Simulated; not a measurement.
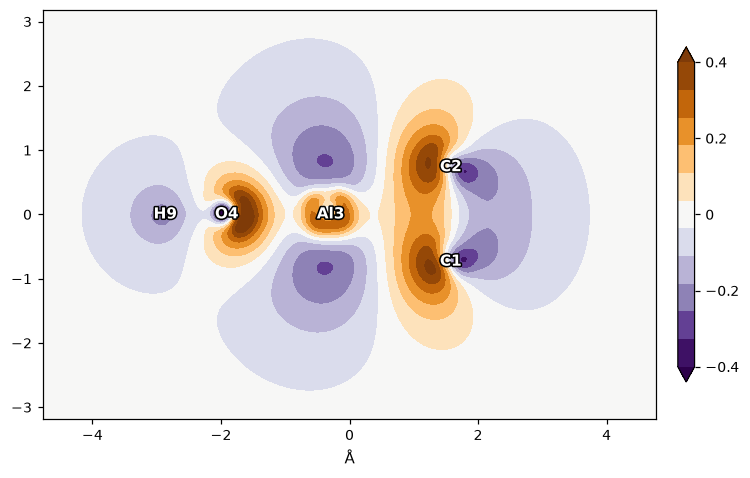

Figure 1: C2H5AlO (charge +1, doublet). The LUMO (α) on the plane of atoms C2, Al3 and O4 (values in Å⁻³ᐟ²; the overall sign is arbitrary).

Geometry: PBE0-D3(BJ)/def2-SVP.

These are results of isolated molecule in a Gaussian basis; Kohn-Sham density functional theory, functional PBE0, not measurements.

```xyz
9

C     0.1900    1.1238   -0.2509
C     0.9329    2.1250    0.5296
Al    0.6861    0.4207    1.5644
O     0.7950   -0.6182    2.7955
H     0.7038    0.5806   -1.0568
H    -0.8980    1.2309   -0.3667
H     0.3884    2.9651    0.9840
H     1.9898    2.3146    0.2937
H     0.8573   -1.2349    3.5219
```

> Describe this orbital and give its energy.

It lies mainly on Al3 (about 60 %), C1 (about 10 %), C2 (about 10 %) and O4 (about 10 %). Its energy is −7.03 eV.

The run behind this (9 atoms in its input) took 7.2 s of wall time on 2 threads of Arm Neoverse V1. The host was shared with other jobs. The program was a development build.
